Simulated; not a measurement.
# How the conductance of Os/LiF/Pt changes with thickness, part 3 of 7

Wanted: T(E), the conductance and its decay constant for Os/LiF/Pt. The lower electrode is Os hcp(0001), the upper one Pt fcc(111); the barrier is LiF rock salt(111) (F and F faces). In the first transport cell, after relaxation, the nearest pair of electrode and barrier is Os–F at 2.07 Å, along the normal, at the lower face and Pt–F at 2.15 Å, along the normal, at the upper one. All share a net of side 2.75 Å, which strains the lower electrode by +0.0 %, the upper one by -2.0 % and the barrier by -4.5 %, against typed lattice constants near PBE's. The first steps treat the bulk electrodes alone.

PBE DFT, plane waves, PAW files (the session's first sound run).

So far. Step 2 (The strained electrode, 2 atoms, electrode Os hcp(0001)): Little changed from the start: no atom moved by 0.005 Å and no cell edge by 0.1 %.

## 4. Relaxing the interfaces

System of this step: Os/LiF/Pt. The cell holds 17 atoms: 4 Os, 5 F, 4 Li and 4 Pt. Its edges and angles: a = 2.750 Å, b = 2.750 Å, c = 43.231 Å, α = 90.0°, β = 90.0°, γ = 120.0°. Vacuum lies along c.

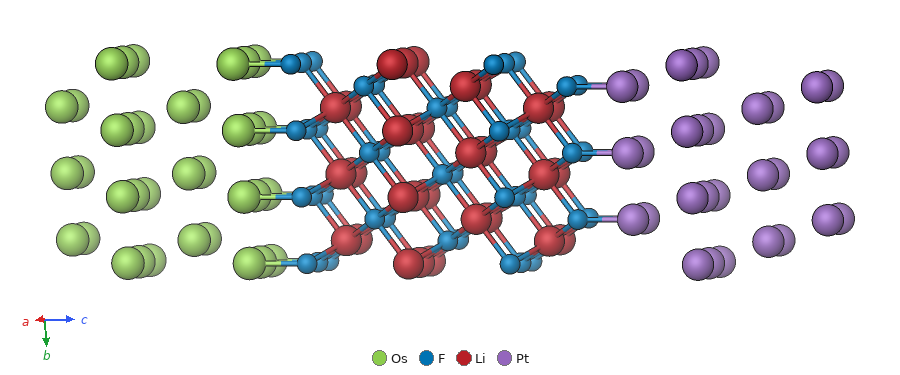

The cell of this step (osmium green, fluorine blue, lithium red, platinum purple). 2×3×1 cells are drawn. Some periodic images of atoms are drawn too.

Tunnelling depends exponentially on distance, so the interfaces are relaxed first. A short slab in vacuum serves: only the barrier and the layers next to it are taken over, and later cells can add or drop layers in the barrier's middle. The dipole correction removes the field that unlike faces would set up across the vacuum.

input.yaml reads:

```yaml
crystal:
  lattice:
    - [2.75, 0.0, 0.0]
    - [-1.375, 2.3815698604, 0.0]
    - [0.0, 0.0, 43.2310655224]
  atoms:
    - { symbol: Os, position: [0.33333333, 0.66666667, 0.1850521125] }
    - { symbol: Os, position: [0.0, 0.0, 0.2353631556] }
    - { symbol: Os, position: [0.33333333, 0.66666667, 0.2856741987] }
    - { symbol: Os, position: [0.0, 0.0, 0.3359852417] }
    - { symbol: F, position: [0.0, 0.0, 0.3836361607] }
    - { symbol: Li, position: [0.33333333, 0.66666667, 0.4116591873] }
    - { symbol: F, position: [0.66666667, 0.33333333, 0.4396822138] }
    - { symbol: Li, position: [0.0, 0.0, 0.4677052404] }
    - { symbol: F, position: [0.33333333, 0.66666667, 0.4957282669] }
    - { symbol: Li, position: [0.66666667, 0.33333333, 0.5237512935] }
    - { symbol: F, position: [0.0, 0.0, 0.55177432] }
    - { symbol: Li, position: [0.33333333, 0.66666667, 0.5797973466] }
    - { symbol: F, position: [0.66666667, 0.33333333, 0.6078203731] }
    - { symbol: Pt, position: [0.66666667, 0.33333333, 0.653620771] }
    - { symbol: Pt, position: [0.0, 0.0, 0.7073964765] }
    - { symbol: Pt, position: [0.33333333, 0.66666667, 0.761172182] }
    - { symbol: Pt, position: [0.66666667, 0.33333333, 0.8149478875] }
kpoints:
  mp_grid: { grid: [12, 12, 1] }
scf:
  occupations: { method: fermi_dirac, width: 0.1 }
  max_iter: 150
hamiltonian:
  xc: pbe
efield:
  axis: 3
  dipole_correction: true
relax:
  f_tol: 0.04
  max_steps: 60
output:
  forces: true
```

The run is started by

```
> dft run input.yaml --threads 4 --pin off --max-ram 10240MiB --backend cpu --events-out ev --progress --plain --runs-dir out
```

Numbers of over 12 decimals in the logs are rounded to 6 here.

The program printed:

```text
[...]
Crystal: 17 atoms, lattice volume = 283.134 Å³
Basis set: ecut = 420 eV, 5527 PW (Γ), exchange–correlation on 40×40×600 points (8 copies of the dense FFT grid, shifted against one another)
Bands: 110, of which v1, the nominal top of the filled ones, is band 92 counted from 1 (91 counted from 0)
Symmetry: 6 space group operations
[...]
k-points: 19 of 144 (time reversal used)
[...]
SCF iter   1: F=—  HF=-100500.993043 eV  |F-HF|=—  |Δ(HF+E_count)|=         —  Δρ=3.70e-2  dr2=4.21e2  ethr=1.77e-3  p=0.059 e·Å  D=3.78e-2 V/Å  ΔV_dip=-1.64 eV  dr2_dipole=6.26e2  V_vac-E_F(+/−)=4.49/6.15 eV  ⟨swp⟩=6.9  Hψ=8206  notcnv=0  defer=50
efield: sawtooth ramp at fractional position 0.9500 (placed from the atoms, in the widest stretch of the axis that holds none; the zero of the levels goes with the place), width 0.1000; the density the first Hamiltonian is built on has a dipole p = 0.059 e·Å; the dipole correction subtracts the counter field D = 3.78e-2 V/Å, which shifts the + side's vacuum level by -1.64 eV against the − side's; the planar-averaged density in the ramp window peaks in size at 2.4e-4 e/Å³
[...]
SCF iter   2: F=—  HF=-100500.161933 eV  |F-HF|=—  |Δ(HF+E_count)|=   8.31e-1  Δρ=3.69e-2  dr2=1.62e2  ethr=1.77e-3  p=-0.035 e·Å  D=-2.26e-2 V/Å  ΔV_dip=0.98 eV  dr2_dipole=2.28e2  V_vac-E_F(+/−)=6.17/5.19 eV  ⟨swp⟩=2.4  Hψ=2625  notcnv=0  defer=88
[...]
SCF iter   9: F=-100499.615174 eV  HF=-100499.615216 eV  |F-HF|=4.20e-5  |Δ(HF+E_count)|=   8.35e-7  Δρ=3.02e-5  dr2=2.21e-5  ethr=2.19e-8  p=-0.017 e·Å  D=-1.07e-2 V/Å  ΔV_dip=0.46 eV  dr2_dipole=2.11e-5  V_vac-E_F(+/−)=5.77/5.31 eV  ⟨swp⟩=4.3  Hψ=6634  notcnv=0
SCF 1 converged in 9 iterations: F = -100499.615174 eV  dr2 = 2.21e-5
[...]
relax step   1: F+E_penalty+E_count = -100499.61517369 eV  Δ(F+E_penalty+E_count) = +0.000e0 eV  max|allowed force component| = 2.609e0 eV/Å  Δτ_max = 0.0000 Å  (9 SCF iters, dr2 threshold 4.00e-5 eV, accepted)
[...]
SCF iter   1: F=—  HF=-100499.885859 eV  |F-HF|=—  |Δ(HF+E_count)|=         —  Δρ=1.35e-2  dr2=4.70e0  ethr=2.56e-3  p=-0.017 e·Å  D=-1.07e-2 V/Å  ΔV_dip=0.46 eV  dr2_dipole=3.86e0  V_vac-E_F(+/−)=5.81/5.34 eV  ⟨swp⟩=1.0  Hψ=7477  notcnv=0  defer=51
efield: sawtooth ramp at fractional position 0.9500 (handed on by an earlier solve), width 0.1000; the density the first Hamiltonian is built on has a dipole p = -0.017 e·Å; the dipole correction subtracts the counter field D = -1.07e-2 V/Å, which shifts the + side's vacuum level by +0.46 eV against the − side's; the planar-averaged density in the ramp window peaks in size at 1.6e-5 e/Å³
[...]
SCF iter   2: F=—  HF=-100499.852073 eV  |F-HF|=—  |Δ(HF+E_count)|=   3.38e-2  Δρ=7.48e-3  dr2=4.54e-1  ethr=2.56e-3  p=-0.024 e·Å  D=-1.53e-2 V/Å  ΔV_dip=0.66 eV  dr2_dipole=9.40e-2  V_vac-E_F(+/−)=5.72/5.06 eV  ⟨swp⟩=2.4  Hψ=3886  notcnv=0  defer=61
[...]
SCF iter   7: F=-100499.763700 eV  HF=-100499.763736 eV  |F-HF|=3.55e-5  |Δ(HF+E_count)|=   1.62e-5  Δρ=5.13e-5  dr2=4.05e-5  ethr=5.46e-8  p=-0.022 e·Å  D=-1.38e-2 V/Å  ΔV_dip=0.60 eV  dr2_dipole=1.51e-6  V_vac-E_F(+/−)=5.81/5.21 eV  ⟨swp⟩=3.2  Hψ=7975  notcnv=0
SCF 2 converged in 7 iterations: F = -100499.763700 eV  dr2 = 4.05e-5
[...]
relax step   2: F+E_penalty+E_count = -100499.76370002 eV  Δ(F+E_penalty+E_count) = -1.485e-1 eV  max|allowed force component| = 1.663e0 eV/Å  Δτ_max = 0.1996 Å  (7 SCF iters, dr2 threshold 1.00e-4 eV, accepted)
[...]
SCF iter   6: F=-100499.888416 eV  HF=-100499.888465 eV  |F-HF|=4.92e-5  |Δ(HF+E_count)|=   3.89e-6  Δρ=8.19e-5  dr2=4.90e-5  ethr=5.46e-8  p=-0.019 e·Å  D=-1.23e-2 V/Å  ΔV_dip=0.53 eV  dr2_dipole=8.06e-6  V_vac-E_F(+/−)=5.79/5.25 eV  ⟨swp⟩=3.1  Hψ=7844  notcnv=0
SCF 3 converged in 6 iterations: F = -100499.888416 eV  dr2 = 4.90e-5
relax step   3: F+E_penalty+E_count = -100499.88841629 eV  Δ(F+E_penalty+E_count) = -1.247e-1 eV  max|allowed force component| = 3.849e-1 eV/Å  Δτ_max = 0.0733 Å  (6 SCF iters, dr2 threshold 1.00e-4 eV, accepted)
[...]
relax step   4: F+E_penalty+E_count = -100499.90701076 eV  Δ(F+E_penalty+E_count) = -1.859e-2 eV  max|allowed force component| = 2.296e-1 eV/Å  Δτ_max = 0.0326 Å  (7 SCF iters, dr2 threshold 9.26e-6 eV, accepted)
[...]
relax step   5: F+E_penalty+E_count = -100499.91439919 eV  Δ(F+E_penalty+E_count) = -7.388e-3 eV  max|allowed force component| = 4.807e-2 eV/Å  Δτ_max = 0.0432 Å  (8 SCF iters, dr2 threshold 3.30e-6 eV, accepted)
SCF iter   1: F=—  HF=-100499.915336 eV  |F-HF|=—  |Δ(HF+E_count)|=         —  Δρ=9.63e-4  dr2=1.69e-3  ethr=3.04e-5  p=-0.019 e·Å  D=-1.19e-2 V/Å  ΔV_dip=0.51 eV  dr2_dipole=2.39e-4  V_vac-E_F(+/−)=5.79/5.27 eV  ⟨swp⟩=2.0  Hψ=3691  notcnv=0  defer=88
[...]
SCF iter   7: F=-100499.914948 eV  HF=-100499.914948 eV  |F-HF|=4.54e-8  |Δ(HF+E_count)|=   3.27e-8  Δρ=2.77e-6  dr2=8.64e-8  ethr=5.46e-11  p=-0.019 e·Å  D=-1.19e-2 V/Å  ΔV_dip=0.52 eV  dr2_dipole=6.59e-10  V_vac-E_F(+/−)=5.79/5.27 eV  ⟨swp⟩=5.1  Hψ=7394  notcnv=0
SCF 6 converged in 7 iterations: F = -100499.914948 eV  dr2 = 8.64e-8
relax step   6: F+E_penalty+E_count = -100499.91494774 eV  Δ(F+E_penalty+E_count) = -5.485e-4 eV  max|allowed force component| = 1.957e-2 eV/Å  Δτ_max = 0.0076 Å  (7 SCF iters, accepted)
SCF converged after 7 iterations
Free energy (F): -100499.914948 eV
[...]
Internal energy: -100499.582980 eV  (E = F + TS)
E sigma→0 (E₀):  -100499.748964 eV
Entropy (-TS):   -0.331968 eV (-19.528 meV/atom)
Fermi energy:    9.407857 eV
Dipole field:    D = -0.011891 V/Å  (p = -0.018605 e·Å, saw-weighted, corrected)
Work function:   Φ+ = 5.7842 eV   Φ− = 5.2701 eV
Levels:          The Fermi level and band energies are counted from a zero that moves with the ramp; work functions are not
[...]
--- Forces (eV/Å), atoms counted from 1 ---
  atom   1  Os     0.00000000     0.00000000     0.00987607
  atom   2  Os    -0.00000000     0.00000000    -0.01375360
  atom   3  Os     0.00000000    -0.00000000     0.01957604
  atom   4  Os     0.00000000     0.00000000    -0.01664521
  atom   5  F      0.00000000     0.00000000    -0.01467588
  atom   6  Li     0.00000000     0.00000000     0.01683166
  atom   7  F      0.00000000    -0.00000000    -0.00864065
  atom   8  Li     0.00000000    -0.00000000     0.00260027
  atom   9  F      0.00000000    -0.00000000    -0.00439312
  atom  10  Li    -0.00000000    -0.00000000    -0.00471327
  atom  11  F     -0.00000000    -0.00000000     0.01075000
  atom  12  Li     0.00000000    -0.00000000     0.00188936
  atom  13  F      0.00000000    -0.00000000     0.00173484
  atom  14  Pt     0.00000000     0.00000000    -0.00365351
  atom  15  Pt    -0.00000000     0.00000000     0.00151012
  atom  16  Pt     0.00000000    -0.00000000    -0.00077344
  atom  17  Pt     0.00000000    -0.00000000     0.00249848
  max |Σ_I F_I| component: 1.82e-5 eV/Å
--- Relaxed structure (6 steps of the walk, 6 accepted, 0 SCFs on fresh bases) ---
  F+E_penalty+E_count = -100499.91494774 eV   max|allowed force component| = 1.957e-2 eV/Å
  atoms:
    - { symbol: Os, position: [0.333333, 0.666667, 0.189563] }
    - { symbol: Os, position: [3.702278916862707e-17, 2.6827188085112115e-17, 0.238611] }
    - { symbol: Os, position: [0.333333, 0.666667, 0.289048] }
    - { symbol: Os, position: [3.2914068857861613e-17, 2.6827188085112078e-17, 0.337195] }
    - { symbol: F, position: [3.340726240262635e-17, 2.6827188085112103e-17, 0.385090] }
    - { symbol: Li, position: [0.333333, 0.666667, 0.412337] }
    - { symbol: F, position: [0.666667, 0.333333, 0.438775] }
    - { symbol: Li, position: [3.058103212280154e-17, 2.6827188085112666e-17, 0.467757] }
    - { symbol: F, position: [0.333333, 0.666667, 0.493976] }
    - { symbol: Li, position: [0.666667, 0.333333, 0.522957] }
    - { symbol: F, position: [2.5152214243515223e-17, 2.682718808511307e-17, 0.549132] }
    - { symbol: Li, position: [0.333333, 0.666667, 0.578367] }
    - { symbol: F, position: [0.666667, 0.333333, 0.602867] }
    - { symbol: Pt, position: [0.666667, 0.333333, 0.652602] }
    - { symbol: Pt, position: [2.8752147398011644e-17, 2.6827188085112213e-17, 0.706541] }
    - { symbol: Pt, position: [0.333333, 0.666667, 0.760616] }
    - { symbol: Pt, position: [0.666667, 0.333333, 0.815333] }
```

Elapsed: 80 s, on 4 threads of Arm Neoverse V1, shared host; peak memory 1.2 GiB.

This run has no spin polarisation although its electron count is odd.

The steps of the relaxation:

| step | energy less that of the first step (eV) | largest force component (eV/Å) |
| --- | --- | --- |
| 1 | 0.0000 | 2.6095 |
| 2 | -0.1485 | 1.6629 |
| 3 | -0.2732 | 0.3849 |
| 4 | -0.2918 | 0.2296 |
| 5 | -0.2992 | 0.0481 |
| 6 | -0.2998 | 0.0196 |

The run keeps the 6 symmetry operations that it works with, so distortions that break them were not tested.

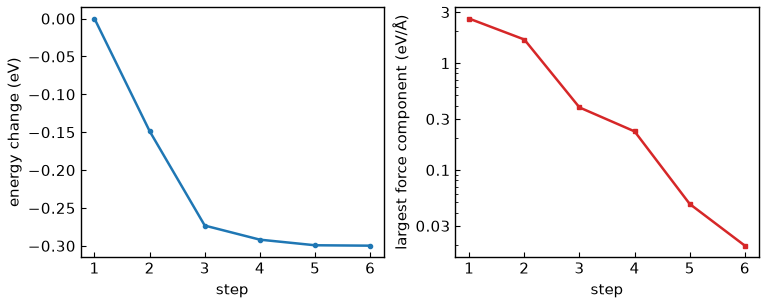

Energy and largest force along the relaxation.

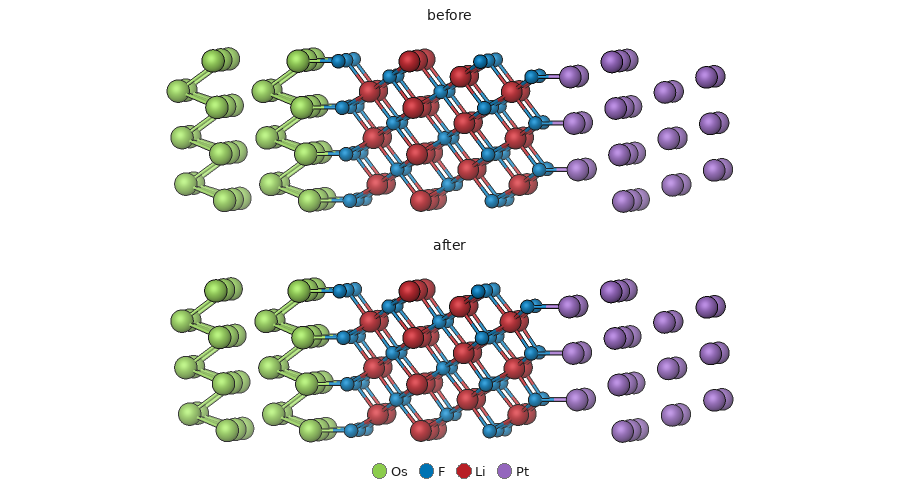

Before and after, at one scale. Bonds to atoms that aren't drawn are left out.

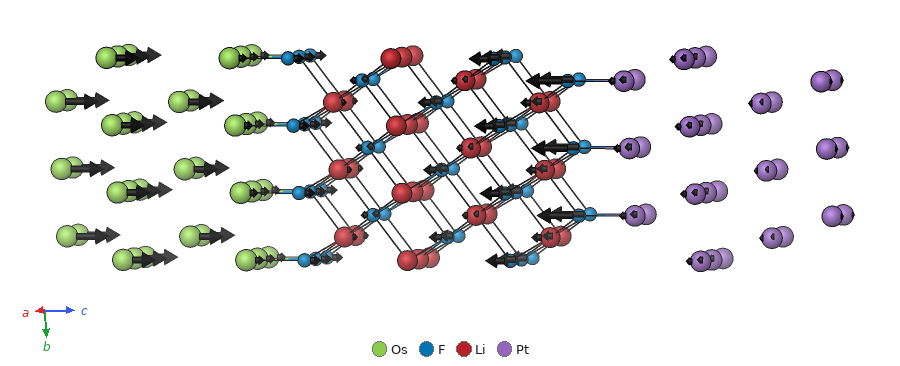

Displacements in the relaxation, exaggerated; the longest in the cell stands for 0.21 Å. 2×3×1 cells are drawn. Some periodic images of atoms are drawn too.

The atoms that moved most (Å):

```csv
atom,dx,dy,dz,length
F13,0.000,0.000,-0.214,0.214
Os1,0.000,0.000,0.195,0.195
Os3,0.000,0.000,0.146,0.146
Os2,0.000,0.000,0.140,0.140
F11,0.000,0.000,-0.114,0.114
F9,0.000,0.000,-0.076,0.076
F5,0.000,0.000,0.063,0.063
Li12,0.000,0.000,-0.062,0.062
```

Numbers from this step:

```yaml
free_energy: -100499.9149 eV
fermi_energy: 9.408 eV
work_function_upper_face: 5.784 eV
work_function_lower_face: 5.270 eV
dipole_moment: -0.01861 e·Å
dipole_field: -0.01189 V/Å
```

The largest force component on a free atom ends at 0.020 eV/Å. The work functions of the outer faces are 5.27 and 5.78 eV.

(Part 3 of 7 ends here.)

[Logs are printed without paths, hosts, clocks, repeated set-up lines and the standing remarks that a program may print on its own settings, such as how far it seeks lower states.]

[Hosts, paths, dates, database ids (printed as entryN), source tags and the programs' standing remarks are cut or masked in the printed files.]
